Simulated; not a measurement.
**A two-dimensional sheet of Zr₂CCl₂ of the M2XT2-fcc type: a line through a two-coordinate scan**

How does the energy of a two-dimensional sheet of Zr₂CCl₂ of the M2XT2-fcc type (5 atoms in the cell) vary with thickness: height of Cl4 above Cl5, all heights scaled alike, at lattice constant a of the sheet (both vectors scaled alike) = 3.365 Å?

Method: DFT PBE+D3(BJ), scalar-relativistic, plane waves, PAW.

18 further runs of the same task are left out: 18 set aside as unsound or not needed.

### 1 The starting structure

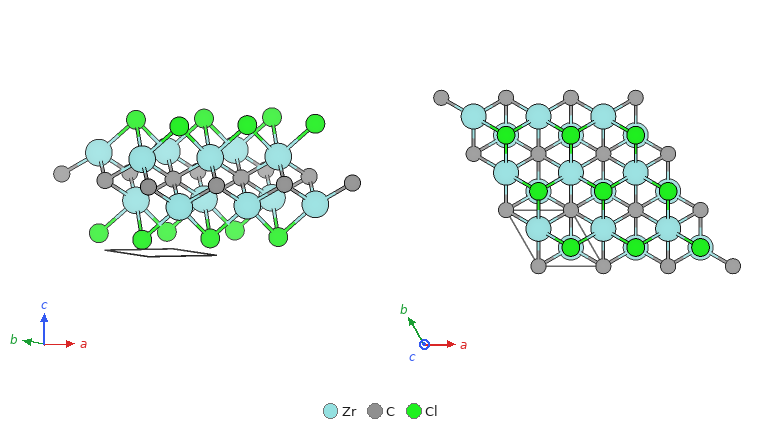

Start, viewed from the side (left, normal up) and from above (right); zirconium light teal, carbon grey, chlorine green; 3×3 surface cells (two deep in side views), with atoms on the cell's edges repeated; the outline under the slab is one cell, and the vacuum is left out.

Structure file:

```cif
data_structure
_symmetry_space_group_name_H-M 'P 1'
_symmetry_Int_Tables_number 1
_cell_length_a 3.3650
_cell_length_b 3.3650
_cell_length_c 36.3617
_cell_angle_alpha 90.000
_cell_angle_beta 90.000
_cell_angle_gamma 120.000
_cell_volume 356.57
loop_
_atom_site_label
_atom_site_type_symbol
_atom_site_fract_x
_atom_site_fract_y
_atom_site_fract_z
_atom_site_occupancy
Zr1 Zr 0.33333 0.66667 0.49871 1
Zr2 Zr 0.66667 0.33333 0.43634 1
C1 C 0.00000 0.00000 0.46753 1
Cl1 Cl 0.66667 0.33333 0.54541 1
Cl2 Cl 0.33333 0.66667 0.38964 1
```

This is the geometry of the first run shown, built on a cell relaxed beforehand with the same method.

### 2 The scan

Atoms count from 1 in the order of the input.

The lattice constant and the thickness of a sheet are varied, nothing relaxed.

The axes are (1) lattice constant a of the sheet (both vectors scaled alike): 7 values from 3.274 to 3.547 Å; (2) thickness: height of Cl4 above Cl5, all heights scaled alike: 7 values from 5.664 to 6.285 Å.

Nothing else is relaxed. Points are written as (first, second).

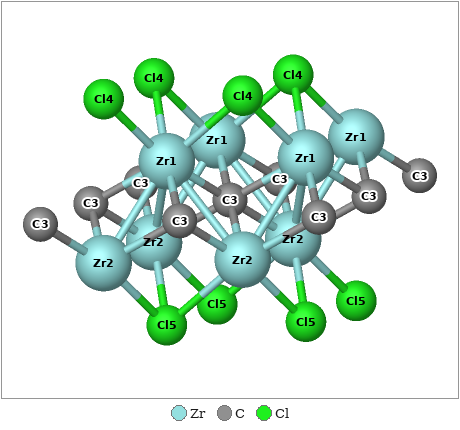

The geometry at (3.365 Å, 5.664 Å).

### 3 Grid point (3.365 Å, 5.664 Å)

The sheet is isolated along c: the input cuts the Coulomb interaction between periodic copies.

File input.yaml:

```yaml
crystal:
  lattice:
    - [3.365, 0.0, 0.0]
    - [-1.6825, 2.9141754837, 0.0]
    - [0.0, 0.0, 36.3616797528]
  atoms:
    - { symbol: Zr, position: [0.3333333333, 0.6666666667, 0.4987105366] }
    - { symbol: Zr, position: [0.6666666667, 0.3333333333, 0.4363397754] }
    - { symbol: C, position: [0.0, 0.0, 0.467525156] }
    - { symbol: Cl, position: [0.6666666667, 0.3333333333, 0.5454093467] }
    - { symbol: Cl, position: [0.3333333333, 0.6666666667, 0.3896409653] }
  periodic: [true, true, false]
basis:
  ecutwfc: 420
kpoints:
  mp_grid: { grid: [12, 12, 1] }
hamiltonian:
  xc: pbe
  dispersion: d3bj
scf:
  occupations: { method: gaussian, width: 0.1 }
output:
  forces: true
  stress: true
  eigenvalues: true
  write_density: true
  write_potential: true
  elf: true
  volumetric_format: npy
```

The run is started by

```console
$ dft run input.yaml --threads 1 --pin off --max-ram 3072MiB --backend cpu --events-out ev --progress --plain --runs-dir out
```

Standard output (excerpt; [...] marks lines left out):

```text
Warning: RAYON_NUM_THREADS=1 ignored (pool sized by the plan → 1); use --threads N
[...]
Pseudopotentials: kind: paw
Pseudopotential: Zr, paw, valence charge 12, recommended cutoff 420 eV (normal), Zr.paw
Pseudopotential: C, paw, valence charge 4, recommended cutoff 420 eV (normal), C.paw
Pseudopotential: Cl, paw, valence charge 7, recommended cutoff 420 eV (normal), Cl.paw
Functional definition: PBE
[...]
Crystal: 5 atoms, lattice volume = 356.570 Å³
Basis set: ecut = 420 eV, 7033 PW (Γ), exchange–correlation on 48×48×500 points (8 copies of the dense FFT grid, shifted against one another)
Bands: 26, of which v1, the nominal top of the filled ones, is band 21 counted from 1 (20 counted from 0)
Symmetry: 12 space group operations
Space group: P-3m1 (ITA 164), of the structure as read, at distance tolerance 7.1e-5 Å
k-points: 19 of 144
[...]
SCF iter   1: F=—  HF=-10786.327352 eV  |F-HF|=—  |Δ(HF+E_count)|=         —  Δρ=2.20e-3  dr2=5.57e-2  ethr=1.77e-3  ⟨swp⟩=11.2  Hψ=3665  notcnv=0
[...]
SCF iter   7: F=-10786.319049 eV  HF=-10786.319049 eV  |F-HF|=7.17e-8  |Δ(HF+E_count)|=   3.13e-7  Δρ=2.98e-6  dr2=2.30e-8  ethr=2.38e-10  ⟨swp⟩=24.1  Hψ=6090  notcnv=0
[...]
WARN: The input density's exchange-correlation potential varies sharply where the density is thin. Do not read a vacuum level from v_tot or v_xc, or from such a field of the output density. On a cell that repeats whose density bears no net charge and no dipole along the vacuum's axis use [...]
SCF converged after 7 iterations
Free energy (F): -10786.319049 eV
[...]
E sigma→0 (E₀):  -10786.317182 eV
Entropy (-TS):   -0.003733 eV (-0.747 meV/atom)
Fermi energy:    -4.182577 eV
[...]
--- Forces (eV/Å), atoms counted from 1 ---
  atom   1  Zr     0.00000000     0.00000000     0.94527614
  atom   2  Zr    -0.00000000    -0.00000000    -0.94527614
  atom   3  C      0.00000000     0.00000000     0.00000000
  atom   4  Cl     0.00000000    -0.00000000     1.09201072
  atom   5  Cl    -0.00000000     0.00000000    -1.09201072
[...]
--- 2D stress c σ (N/m, compression-positive) ---
        8.507904       0.000000       0.000000
       -0.000000       8.507904       0.000000
        0.000000       0.000000       0.000000
  P = ½ c Tr σ = 8.5079 N/m
--- Band table (eV; the first three rows and the last of 19) ---
  k-point 0: bands = ["-53.1854", "-53.0146", "-31.8502", "-31.0472", "-31.0472", "-31.0150", "-30.8926", "-30.8926", "-21.6267", "-21.5307", "-14.9658", "-11.0455", "-9.7410", "-9.0813", "-9.0813", "-8.4194", "-8.4194", "-7.7933", "-6.9306", "-6.9306", "-4.2593", "-4.2593", "-3.2664", [...]
[...]
```

It took 13 s on 1 thread of Arm Neoverse V2, shared host; peak memory 0.55 GiB.

This gives work function 4.18 eV.

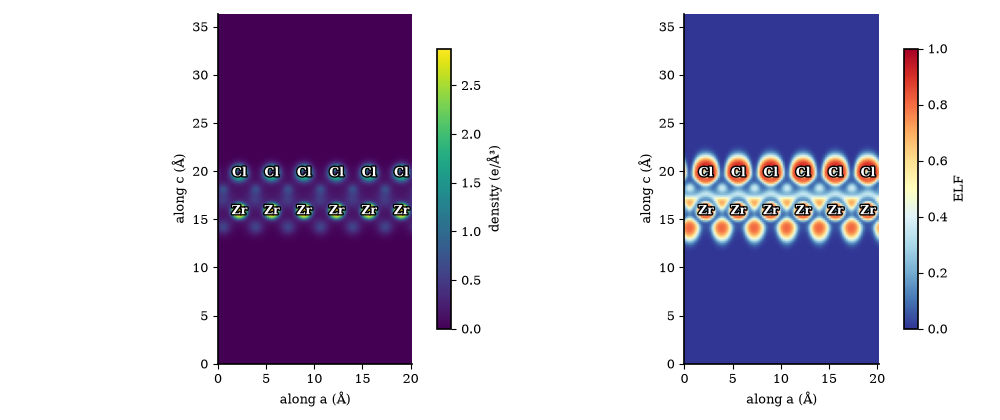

Density (left) and ELF (right) in a lattice plane of the grid's cell (edges 3.36 and 36.36 Å, at 0.333 of the third edge), which holds Zr and Cl. Only atoms in the plane are labelled; the density scale stops at 2.88 e/Å³. Both are smooth fields of the valence electrons: close to the nuclei they are not physical.

Maxima of ELF outside the ion cores: 0.90 beside Cl, off the lines to its neighbours, 0.8 Å from Cl; 0.80 in the shell around C, 0.7 Å from C; 0.80 beside C, off the lines to its neighbours, 0.8 Å from C.

### 4 The run at (3.365 Å, 5.767 Å)

File input.yaml:

```yaml
crystal:
  lattice:
    - [3.365, 0.0, 0.0]
    - [-1.6825, 2.9141754837, 0.0]
    - [0.0, 0.0, 36.3616797528]
  atoms:
    - { symbol: Zr, position: [0.3333333333, 0.6666666667, 0.4992776437] }
    - { symbol: Zr, position: [0.6666666667, 0.3333333333, 0.4357726684] }
    - { symbol: C, position: [0.0, 0.0, 0.467525156] }
    - { symbol: Cl, position: [0.6666666667, 0.3333333333, 0.5468256729] }
    - { symbol: Cl, position: [0.3333333333, 0.6666666667, 0.3882246391] }
  periodic: [true, true, false]
basis:
  ecutwfc: 420
kpoints:
  mp_grid: { grid: [12, 12, 1] }
hamiltonian:
  xc: pbe
  dispersion: d3bj
scf:
  occupations: { method: gaussian, width: 0.1 }
output:
  forces: true
  stress: true
  eigenvalues: true
```

The run is started by

```console
$ dft run input.yaml --threads 1 --pin off --max-ram 3072MiB --backend cpu --events-out ev --progress --plain --runs-dir out
```

Standard output (excerpt; [...] marks lines left out):

```text
[...]
SCF converged after 7 iterations
Free energy (F): -10786.447316 eV
[...]
E sigma→0 (E₀):  -10786.445389 eV
Entropy (-TS):   -0.003854 eV (-0.771 meV/atom)
Fermi energy:    -4.191664 eV
[...]
--- Forces (eV/Å), atoms counted from 1 ---
  atom   1  Zr     0.00000000     0.00000000     0.66261615
  atom   2  Zr    -0.00000000    -0.00000000    -0.66261615
  atom   3  C      0.00000000    -0.00000000     0.00000000
  atom   4  Cl     0.00000000    -0.00000000     0.75955098
  atom   5  Cl    -0.00000000     0.00000000    -0.75955098
[...]
--- 2D stress c σ (N/m, compression-positive) ---
        6.813604       0.000000       0.000000
        0.000000       6.813604       0.000000
        0.000000       0.000000       0.000000
  P = ½ c Tr σ = 6.8136 N/m
--- Band table (eV; the first three rows and the last of 19) ---
  k-point 0: bands = ["-53.2731", "-53.1216", "-31.8984", "-31.1218", "-31.1218", "-31.1160", "-30.9858", "-30.9858", "-21.6033", "-21.5189", "-15.0101", "-11.0128", "-9.7630", "-8.9676", "-8.9676", "-8.3467", "-8.3467", "-7.8695", "-6.9252", "-6.9252", "-4.2214", "-4.2214", "-3.4540", [...]
[...]
```

Wall time 10 s (1 thread of Arm Neoverse V2, shared host); peak memory 0.56 GiB.

This gives work function 4.19 eV.

### 5 Point (3.365 Å, 5.974 Å)

File input.yaml:

```yaml
crystal:
  lattice:
    - [3.365, 0.0, 0.0]
    - [-1.6825, 2.9141754837, 0.0]
    - [0.0, 0.0, 36.3616797528]
  atoms:
    - { symbol: Zr, position: [0.3333333333, 0.6666666667, 0.5004173636] }
    - { symbol: Zr, position: [0.6666666667, 0.3333333333, 0.4346329484] }
    - { symbol: C, position: [0.0, 0.0, 0.467525156] }
    - { symbol: Cl, position: [0.6666666667, 0.3333333333, 0.5496720761] }
    - { symbol: Cl, position: [0.3333333333, 0.6666666667, 0.385378236] }
  periodic: [true, true, false]
basis:
  ecutwfc: 420
kpoints:
  mp_grid: { grid: [12, 12, 1] }
hamiltonian:
  xc: pbe
  dispersion: d3bj
scf:
  occupations: { method: gaussian, width: 0.1 }
output:
  forces: true
  stress: true
  eigenvalues: true
```

The run is started by

```console
$ dft run input.yaml --threads 1 --pin off --max-ram 3072MiB --backend cpu --events-out ev --progress --plain --runs-dir out
```

Standard output (excerpt; [...] marks lines left out):

```text
[...]
SCF converged after 7 iterations
Free energy (F): -10786.573447 eV
[...]
E sigma→0 (E₀):  -10786.571207 eV
Entropy (-TS):   -0.004480 eV (-0.896 meV/atom)
Fermi energy:    -4.255193 eV
[...]
--- Forces (eV/Å), atoms counted from 1 ---
  atom   1  Zr     0.00000000     0.00000000     0.15840509
  atom   2  Zr     0.00000000    -0.00000000    -0.15840509
  atom   3  C      0.00000000    -0.00000000     0.00000000
  atom   4  Cl     0.00000000    -0.00000000     0.14807143
  atom   5  Cl     0.00000000     0.00000000    -0.14807143
[...]
--- 2D stress c σ (N/m, compression-positive) ---
        3.790892       0.000000       0.000000
        0.000000       3.790892       0.000000
        0.000000       0.000000       0.000000
  P = ½ c Tr σ = 3.7909 N/m
--- Band table (eV; the first three rows and the last of 19) ---
  k-point 0: bands = ["-53.4682", "-53.3496", "-32.0159", "-31.3339", "-31.2937", "-31.2937", "-31.1886", "-31.1886", "-21.5581", "-21.4930", "-15.1102", "-10.9652", "-9.8100", "-8.7589", "-8.7589", "-8.2088", "-8.2088", "-8.0202", "-6.9164", "-6.9164", "-4.1784", "-4.1784", "-3.8349", [...]
[...]
```

It took 9.8 s on 1 thread of Arm Neoverse V2, shared host; peak memory 0.56 GiB.

This gives work function 4.26 eV.

### 6 The run at (3.365 Å, 6.078 Å)

File input.yaml:

```yaml
crystal:
  lattice:
    - [3.365, 0.0, 0.0]
    - [-1.6825, 2.9141754837, 0.0]
    - [0.0, 0.0, 36.3616797528]
  atoms:
    - { symbol: Zr, position: [0.3333333333, 0.6666666667, 0.5009899765] }
    - { symbol: Zr, position: [0.6666666667, 0.3333333333, 0.4340603355] }
    - { symbol: C, position: [0.0, 0.0, 0.467525156] }
    - { symbol: Cl, position: [0.6666666667, 0.3333333333, 0.551102153] }
    - { symbol: Cl, position: [0.3333333333, 0.6666666667, 0.383948159] }
  periodic: [true, true, false]
basis:
  ecutwfc: 420
kpoints:
  mp_grid: { grid: [12, 12, 1] }
hamiltonian:
  xc: pbe
  dispersion: d3bj
scf:
  occupations: { method: gaussian, width: 0.1 }
output:
  forces: true
  stress: true
  eigenvalues: true
  write_density: true
  write_potential: true
  elf: true
  volumetric_format: npy
```

The run is started by

```console
$ dft run input.yaml --threads 1 --pin off --max-ram 3072MiB --backend cpu --events-out ev --progress --plain --runs-dir out
```

Standard output (excerpt; [...] marks lines left out):

```text
Warning: RAYON_NUM_THREADS=1 ignored (pool sized by the plan → 1); use --threads N
[...]
Pseudopotentials: kind: paw
Pseudopotential: Zr, paw, valence charge 12, recommended cutoff 420 eV (normal), Zr.paw
Pseudopotential: C, paw, valence charge 4, recommended cutoff 420 eV (normal), C.paw
Pseudopotential: Cl, paw, valence charge 7, recommended cutoff 420 eV (normal), Cl.paw
Functional definition: PBE
[...]
Crystal: 5 atoms, lattice volume = 356.570 Å³
Basis set: ecut = 420 eV, 7033 PW (Γ), exchange–correlation on 48×48×500 points (8 copies of the dense FFT grid, shifted against one another)
Bands: 26, of which v1, the nominal top of the filled ones, is band 21 counted from 1 (20 counted from 0)
Symmetry: 12 space group operations
Space group: P-3m1 (ITA 164), of the structure as read, at distance tolerance 7.1e-5 Å
k-points: 19 of 144
[...]
SCF iter   1: F=—  HF=-10786.590767 eV  |F-HF|=—  |Δ(HF+E_count)|=         —  Δρ=2.15e-3  dr2=9.16e-2  ethr=1.77e-3  ⟨swp⟩=10.7  Hψ=3557  notcnv=0
[...]
SCF iter   8: F=-10786.576050 eV  HF=-10786.576050 eV  |F-HF|=2.11e-8  |Δ(HF+E_count)|=   5.75e-8  Δρ=4.00e-6  dr2=5.81e-8  ethr=2.38e-10  ⟨swp⟩=24.1  Hψ=6185  notcnv=0
[...]
WARN: The input density's exchange-correlation potential varies sharply where the density is thin. Do not read a vacuum level from v_tot or v_xc, or from such a field of the output density. On a cell that repeats whose density bears no net charge and no dipole along the vacuum's axis use [...]
SCF converged after 8 iterations
Free energy (F): -10786.576050 eV
[...]
E sigma→0 (E₀):  -10786.573427 eV
Entropy (-TS):   -0.005247 eV (-1.049 meV/atom)
Fermi energy:    -4.306080 eV
[...]
--- Forces (eV/Å), atoms counted from 1 ---
  atom   1  Zr     0.00000000     0.00000000    -0.05972533
  atom   2  Zr     0.00000000    -0.00000000     0.05972533
  atom   3  C      0.00000000    -0.00000000     0.00000000
  atom   4  Cl     0.00000000    -0.00000000    -0.13284725
  atom   5  Cl     0.00000000     0.00000000     0.13284725
[...]
--- 2D stress c σ (N/m, compression-positive) ---
        2.448317      -0.000000       0.000000
        0.000000       2.448317       0.000000
        0.000000       0.000000       0.000000
  P = ½ c Tr σ = 2.4483 N/m
--- Band table (eV; the first three rows and the last of 19) ---
[... band rows left out ...]
[...]
```

It took 14 s on 1 thread of Arm Neoverse V2, shared host; peak memory 0.55 GiB.

From the log: work function 4.31 eV.

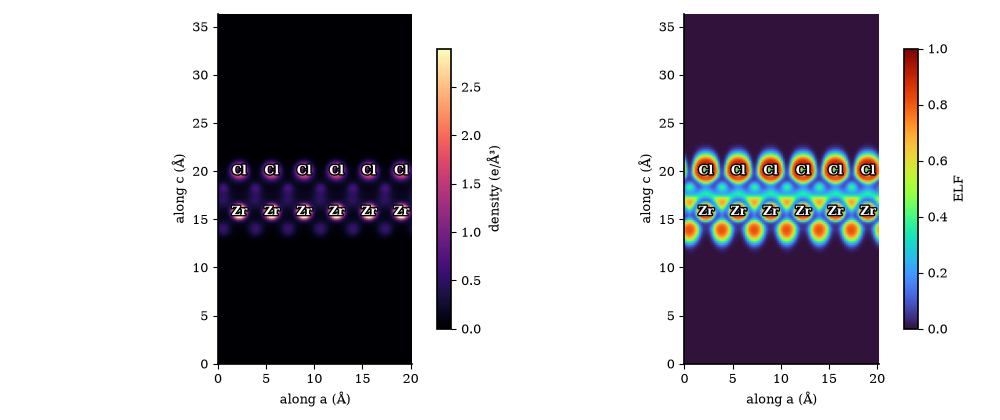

Density (left) and ELF (right) in a lattice plane of the grid's cell (edges 3.36 and 36.36 Å, at 0.333 of the third edge), which holds Zr and Cl. Only atoms in the plane are labelled; the density scale stops at 2.90 e/Å³. Both are smooth fields of the valence electrons: close to the nuclei they are not physical.

Maxima of ELF outside the ion cores: 0.90 beside Cl, off the lines to its neighbours, 0.8 Å from Cl; 0.88 in the shell around Cl, 0.8 Å from Cl; 0.80 in the shell around C, 0.7 Å from C.

[end of part 1 of 2]
